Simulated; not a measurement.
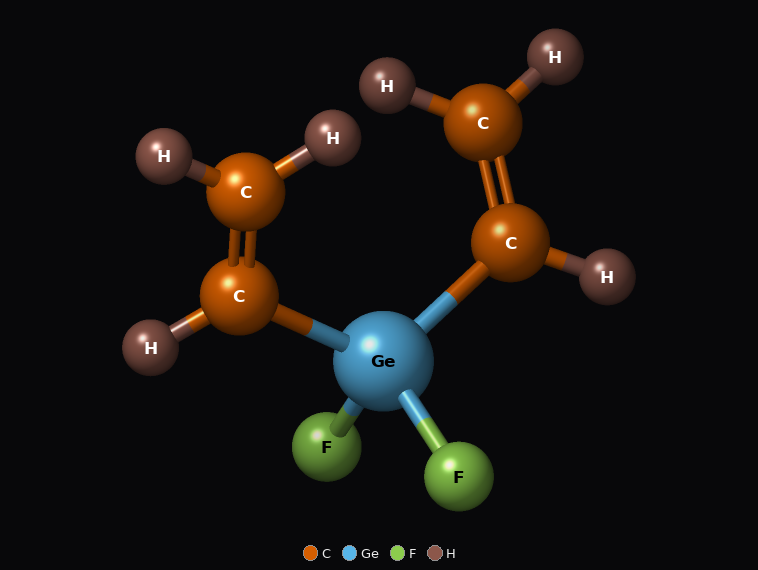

A ball-and-stick model of a molecule.

Question: Count the atoms of each element.

Answer: C₄H₆F₂Ge, 13 atoms: 4 carbon, 6 hydrogen, 2 fluorine and 1 germanium.

Question: Name functional groups in it.

Answer: Among them: alkene.

Question: Count the bonded pairs by element.

Answer: 6 C–H, 2 C–C, 2 C–Ge, 2 F–Ge.

Question: Which point group does it belong to?

Answer: C2.

Question: Write the SMILES.

Answer: C=[CH][Ge]([F])([F])[CH]=C

More results for the same structure follow; atom numbers are the same in all pictures, views and colours differ. The geometry was computed by an optimisation with PBE0-D4/def2-TZVP.

## Shape

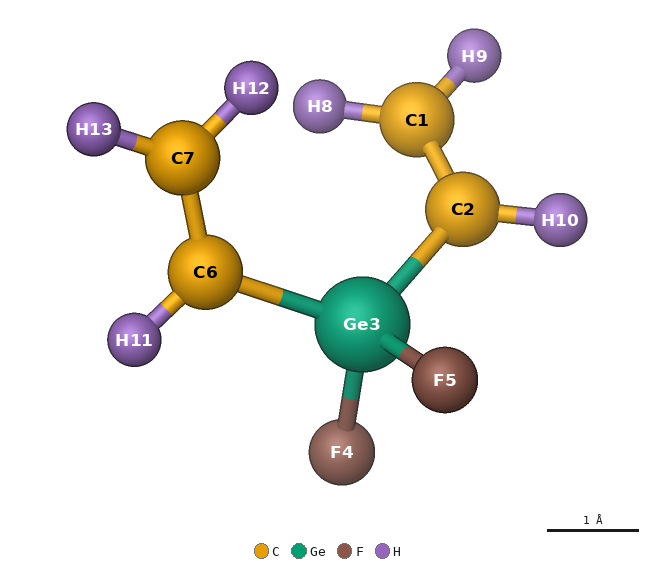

The atoms are numbered.

Give these bond angles: C2–Ge3–C6, F4–Ge3–F5, C2–Ge3–F4, C1–C2–Ge3, Ge3–C2–H10, C1–C2–H10, C2–C1–H8, C2–C1–H9.

```
     angle  degrees
 C2–Ge3–C6    117.9
 F4–Ge3–F5    102.4
 C2–Ge3–F4    110.3
 C1–C2–Ge3    122.1
Ge3–C2–H10    117.7
 C1–C2–H10    120.2
  C2–C1–H8    122.2
  C2–C1–H9    121.7
```

## Dipole moment

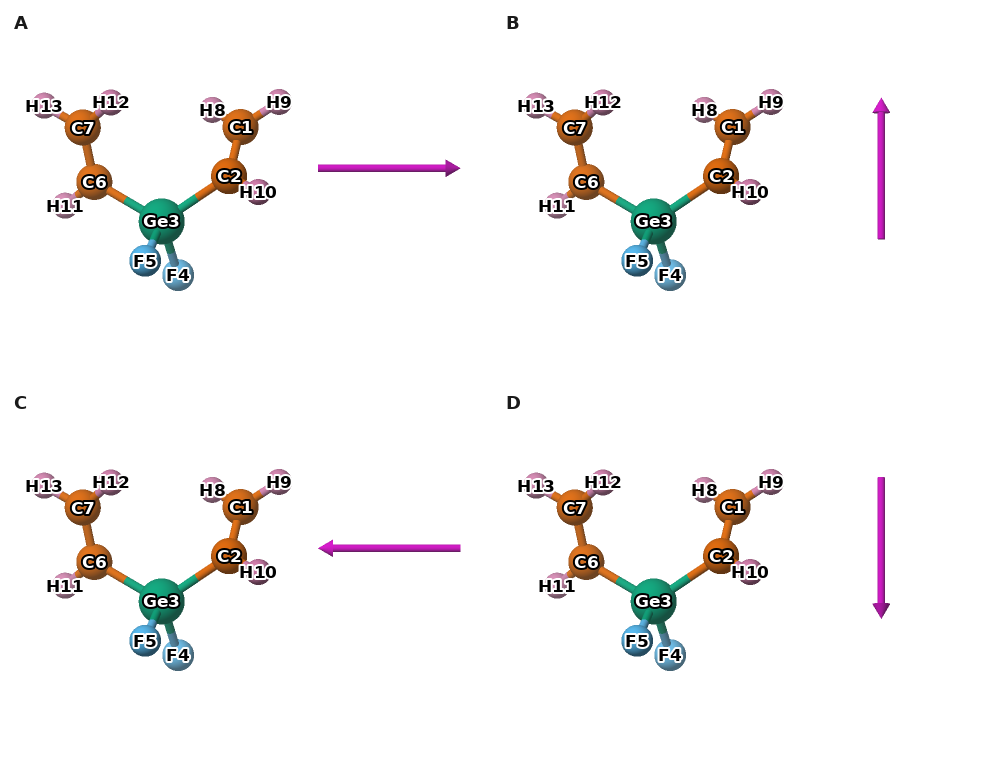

The same molecule four times, each with an arrow. Method: RKS ωB97M-V/def2-TZVPP.

Question: Which arrow points along the dipole moment, from the negative to the positive end?

Answer: B. The dipole moment is 3.96 D; it points from the side of F4, F5 to the side of H8, H9, H12, H13 (the outermost atoms at the two ends).

## Levels of theory compared

Program: an electronic-structure code.

Tabulate HOMO–LUMO gap (eV), HOMO energy (eV) at these levels: B3LYP-D4/def2-TZVPP; BLYP-D4/def2-TZVPP; CAM-B3LYP-D4/def2-TZVPP; HSE06 (plane-wave form)-D4/def2-TZVPP; PBE-D4/def2-TZVPP; PBE0-D4/def2-SVP; PBE0-D4/def2-TZVPP; SPW92 (LDA)/def2-TZVPP; r2SCAN0-D4/def2-TZVPP; ωB97M-V/def2-QZVPP; ωB97X-V/def2-TZVPP.

```
                                level  HOMO–LUMO gap (eV)  HOMO energy (eV)
                  B3LYP-D4/def2-TZVPP                7.10             −8.50
                   BLYP-D4/def2-TZVPP                5.38             −7.39
              CAM-B3LYP-D4/def2-TZVPP               10.07            −10.11
HSE06 (plane-wave form)-D4/def2-TZVPP                6.79             −8.35
                    PBE-D4/def2-TZVPP                5.33             −7.49
                     PBE0-D4/def2-SVP                7.66             −8.72
                   PBE0-D4/def2-TZVPP                7.58             −8.76
               SPW92 (LDA)/def2-TZVPP                5.18             −7.62
                r2SCAN0-D4/def2-TZVPP                7.83             −8.92
                   ωB97M-V/def2-QZVPP               11.89            −11.05
                   ωB97X-V/def2-TZVPP               12.19            −11.13
```

## Charges

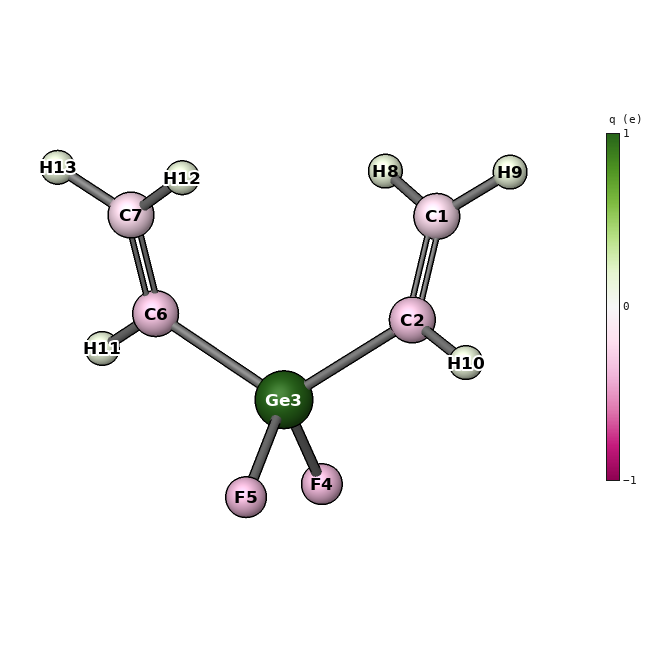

Atoms are coloured by their Mulliken charges. Method: RKS PBE0-D4/def2-TZVP.

Give the Mulliken charges atom by atom.

| atom | value (e) |
| --- | --- |
| C1 | −0.23 |
| C2 | −0.33 |
| Ge3 | 1.00 |
| F4 | −0.38 |
| F5 | −0.38 |
| C6 | −0.33 |
| C7 | −0.23 |
| H8 | 0.15 |
| H9 | 0.14 |
| H10 | 0.14 |
| H11 | 0.14 |
| H12 | 0.15 |
| H13 | 0.14 |

Mulliken values depend strongly on the basis set and can even reverse the polarity of a bond.

Run times: 13 timed runs behind this (inputs of 13 atoms) needed 2.4 to 61 s of wall time each (median 7 s), on 8 threads of AMD EPYC. Among them: PBE0-D4/def2-SVP single point, 2.4 s; PBE-D4/def2-TZVPP single point, 4.8 s; CAM-B3LYP-D4/def2-TZVPP single point, 7 s; B3LYP-D4/def2-TZVPP single point, 8.5 s; wB97M-V/def2-TZVPP single point, 17 s; PBE0-D4/def2-TZVP relaxation, 61 s. Launch command: `dft run in.yaml --threads 8 --pin off --events-out ev --progress --plain --max-ram 20889MiB`. Each time covers all that its run computed. The hosts were shared, so the times are rough. The program was a development build.
